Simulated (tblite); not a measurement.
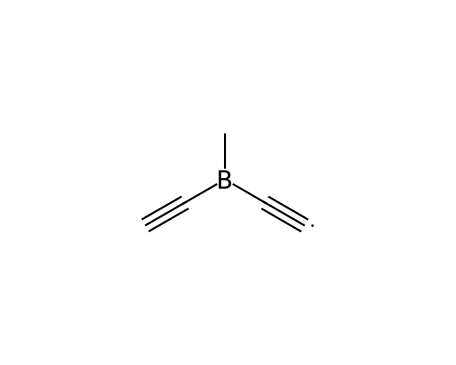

Simulated data, not a measurement (program: tblite).

State: neutral, doublet.

Give its SMILES.

[C]#CB(C)C#C

What is the molecular formula?

C5H4B.

Run time: the GFN2-xTB harmonic vibrations run behind this (10 atoms in its input) took 0.28 s of wall time on one thread of Arm Neoverse N1, with a peak memory of 0.18 GiB. The host was shared with other jobs, which can slow a run.
